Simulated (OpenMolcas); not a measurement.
# A workflow on MgH (SMILES [MgH])

Wanted: the energy (ROHF/ANO-RCC-MB), then a single-point energy (CASSCF(5,5)/ANO-RCC-VDZP), then the energy (CASPT2(5,5)/ANO-RCC-VDZP) of MgH. 

Program for the calculation: OpenMolcas 26.06.

1 further run of the same task is left out (set aside as unsound or not needed).

**1. The structure to begin with**

The species is MgH (2 atoms), meant as a doublet with charge 0. As SMILES, `[MgH]`. The coordinates come from a PBE0-D4/def2-TZVP relaxation.

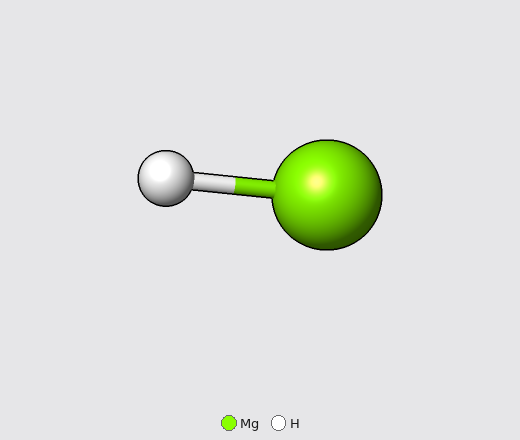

The structure, seen from a chosen angle (magnesium green, hydrogen white).

**2. A single-point energy at ROHF/ANO-RCC-MB (DKH2) (run 1)**

step1.inp

```
* HMg Hartree-Fock

&GATEWAY
  Coord
  2
  bohr
  Mg    -1.40344290     0.46077192    -0.72890516
  H      1.40344290    -0.46077192     0.72890516
  Basis
  ANO-RCC-MB
  Group
  NoSym

&SEWARD

&SCF
  UHF
  Spin
  2
  PrOrbitals
  1 1

&RASSCF
  FileOrb
  $Project.UnaOrb
  Spin
  2
  Nactel
  1 0 0
  Inactive
  6
  Ras2
  1
  OutOrbitals
  Canonical
  OrbListing
  Nothing
```

Started as:

```console
export MOLCAS_MEM=1860
pymolcas step1.inp > step1.log
```

Standard output:

```text
--- Start Module: gateway ---
[...]
--- Stop Module: gateway /rc=_RC_ALL_IS_WELL_ ---
[...]
      Basis functions           10
[...]
--- Start Module: scf ---
[...]
       Convergence after  10 Iterations
[...]
::    Total SCF energy                               -200.4496809837
[...]
      Total spin, S                                     0.5064581259
[...]
--- Stop Module: scf /rc=_RC_ALL_IS_WELL_ ---
--- Start Module: rasscf ---
[...]
      Number of active orbitals                  1
[...]
      Spin quantum number                      0.5
[...]
      Active orbitals                            1
[...]
      Number of CSFs                             1
[...]
      Number of root(s) required                 1
[...]
      Convergence after  9 iterations
[...]
      printout of CI-coefficients larger than  0.05 for root  1
      energy=    -200.448511
      conf/sym  1     Coeff  Weight
             1  u   1.00000 1.00000
      Natural orbitals and occupation numbers for root  1
      sym 1:   1.000000
      ************************************************************************************************************************
      *                                                    Final results                                                     *
[...]
::    RASSCF root number  1 Total energy:   -200.44851112
[...]
      Total electronic charge=   13.000000
      Total            charge=   -0.000000
[...]
      Dipole Moment (debye):
      Origin of the operator (angstrom)=   -0.6828    0.2242   -0.3546
                   X= -1.2354E+00               Y=  4.0560E-01               Z= -6.4163E-01           Total=  1.4500E+00
      Quadrupole Moment (debye*angstrom):
[...]
--- Stop Module: rasscf /rc=_RC_ALL_IS_WELL_ ---
[...]
```

It took 2.8 s on 1 thread of Arm Neoverse V1, shared host; peak memory 0.41 GiB.

**3. The energy at CASSCF(5,5)/ANO-RCC-VDZP (DKH2) (run 2)**

step2.inp

```
* HMg CASSCF
&GATEWAY
COORD
2
bohr
Mg    -1.40344290     0.46077192    -0.72890516
H      1.40344290    -0.46077192     0.72890516
BASIS=ANO-RCC-MB
GROUP=NoSym
&SEWARD
&RASSCF
FILEORB=$CurrDir/step1.RasOrb
SPIN=2
NACTEL=5 0 0
INACTIVE=4
RAS2=5
ORBLISTING=Nothing
>>> COPY $Project.RunFile RUNFIL1
>>> COPY $Project.RasOrb INPORB
&GATEWAY
COORD
2
bohr
Mg    -1.40344290     0.46077192    -0.72890516
H      1.40344290    -0.46077192     0.72890516
BASIS=ANO-RCC-VDZP
GROUP=NoSym
&SEWARD
>>> COPY $Project.RunFile RUNFIL2
&EXPBAS
&RASSCF
FILEORB=$Project.ExpOrb
SPIN=2
NACTEL=5 0 0
INACTIVE=4
RAS2=5
ORBLISTING=Nothing
ORBAPPEAR=Compact
```

Started as:

```console
export MOLCAS_MEM=1860
pymolcas step2.inp > step2.log
```

Standard output:

```text
[...]
      Basis functions           10
[...]
      Number of active orbitals                  5
[...]
      Spin quantum number                      0.5
[...]
      Active orbitals                            5
[...]
      Number of CSFs                            75
[...]
      Number of root(s) required                 1
[...]
      Convergence after  6 iterations
[...]
      printout of CI-coefficients larger than  0.05 for root  1
      energy=    -200.452175
      conf/sym  11111     Coeff  Weight
             1  22u00  -0.99547 0.99095
            22  2u020  -0.05777 0.00334
            25  2u002  -0.05777 0.00334
      Natural orbitals and occupation numbers for root  1
      sym 1:   2.000000   1.988598   0.993340   0.009031   0.009031
      ************************************************************************************************************************
      *                                                    Final results                                                     *
[...]
::    RASSCF root number  1 Total energy:   -200.45217467
[...]
      Basis functions           23
[...]
      Convergence after152 iterations
[...]
      Natural orbitals and occupation numbers for root  1
      sym 1:   1.999965   1.959390   1.001799   0.005440   0.033406
      ************************************************************************************************************************
      *                                                    Final results                                                     *
[...]
::    RASSCF root number  1 Total energy:   -200.47624440
[...]
      Dipole Moment (debye):
      Origin of the operator (angstrom)=   -0.6828    0.2242   -0.3546
                   X= -1.1071E+00               Y=  3.6351E-01               Z= -5.7572E-01           Total=  1.2997E+00
      Quadrupole Moment (debye*angstrom):
[...]
```

Wall time 8.1 s (1 thread of Arm Neoverse V1, shared host); peak memory 0.41 GiB.

**4. The energy at CASPT2(5,5)/ANO-RCC-VDZP (DKH2, ipea shift 0.25 Eh, pt2 variant SS) (run 3)**

step3.input

```
&GATEWAY
  Coord
  2
  bohr
  Mg    -1.40344290     0.46077192    -0.72890516
  H      1.40344290    -0.46077192     0.72890516
  Basis=ANO-RCC-VDZP
  Group=NoSym

&SEWARD

&RASSCF
  FileOrb=$CurrDir/step2.RasOrb
  Spin=2
  Nactel=5 0 0
  Inactive=4
  Ras2=5
  OrbListing=Nothing
  OrbAppear=Compact

&CASPT2
  Imaginary=0.2
```

Started as:

```console
export MOLCAS_MEM=1860
pymolcas step3.input > step3.log
```

Standard output:

```text
--- Start Module: gateway ---
[...]
--- Stop Module: gateway /rc=_RC_ALL_IS_WELL_ ---
[...]
      Basis functions           23
[...]
--- Start Module: rasscf ---
[...]
      Number of active orbitals                  5
[...]
      Spin quantum number                      0.5
[...]
      Active orbitals                            5
[...]
      Number of CSFs                            75
[...]
      Number of root(s) required                 1
[...]
      Convergence after 13 iterations
[...]
      printout of CI-coefficients larger than  0.05 for root  1
      energy=    -200.476246
      conf/sym  11111     Coeff  Weight
             1  22u00  -0.98830 0.97673
             7  2ud0u   0.05064 0.00256
            11  2020u  -0.06265 0.00392
            33  20u02  -0.10562 0.01116
      Natural orbitals and occupation numbers for root  1
      sym 1:   1.999965   1.959387   1.001798   0.005445   0.033405
      ************************************************************************************************************************
      *                                                    Final results                                                     *
[...]
::    RASSCF root number  1 Total energy:   -200.47624552
[...]
      Total electronic charge=   13.000000
      Total            charge=   -0.000000
[...]
      Dipole Moment (debye):
      Origin of the operator (angstrom)=   -0.6828    0.2242   -0.3546
                   X= -1.1072E+00               Y=  3.6369E-01               Z= -5.7526E-01           Total=  1.2997E+00
      Quadrupole Moment (debye*angstrom):
[...]
--- Stop Module: rasscf /rc=_RC_ALL_IS_WELL_ ---
[...]
--- Start Module: caspt2 ---
[...]
      E2 (Variational):          -0.1623692865
      Total energy:            -200.6386148084
[...]
      Reference weight:           0.98244
[...]
::    CASPT2 Root  1     Total energy:   -200.63861481
[...]
```

Run time: 2.7 s. Hardware: 1 thread of Arm Neoverse V1, shared host; peak memory 0.37 GiB.

**5. Outcome**

| quantity | value |
| --- | --- |
| run 1, ROHF/ANO-RCC-MB: total energy | -200.44851 Eh |
| run 1, ROHF/ANO-RCC-MB: dipole moment | 1.45 D |
| run 2, CASSCF(5,5)/ANO-RCC-VDZP | no result (a known fault or a wrong state: its values are left out) |
| run 3, CASPT2(5,5)/ANO-RCC-VDZP | no result (a known fault or a wrong state: its values are left out) |

What this shows: 2 of the 3 runs ended normally but are set aside, since settings or state are in doubt.
